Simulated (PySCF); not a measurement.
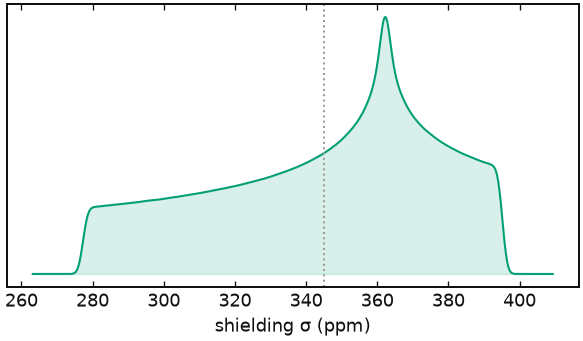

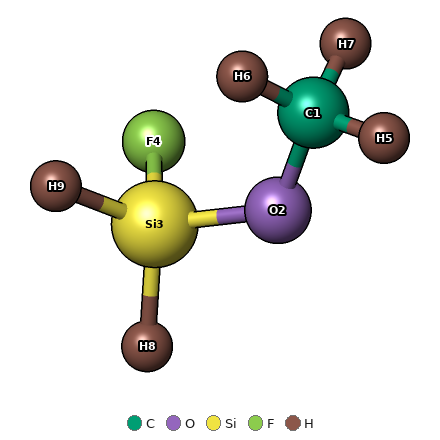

Static powder pattern (¹⁹F) from GIAO shielding tensors of CH₅FOSi, SMILES CO[SiH2]F, WP04/pcSseg-2, PySCF 2.14.0, at a PBE0-D3(BJ)/def2-SVP geometry (no frequency check); absolute shielding, one fixed geometry of the isolated molecule without any motion, no dipolar terms. The dotted line is the isotropic value; skew is 3(σiso − σ22)/span.

Question: The pattern belongs to F4. Give the principal values, span and skew.

Answer: F4: σ11, σ22, σ33 = 277, 362, 395 ppm, isotropic 345, span 118 ppm, skew −0.44.

Known limits of this run: one conformer of a flexible molecule.

The WP04/pcSseg-2 NMR shielding run behind this (9 atoms in its input) took 13 s of wall time on one thread of Arm Neoverse V2, with a peak memory of 0.95 GiB. The host was shared with other jobs.
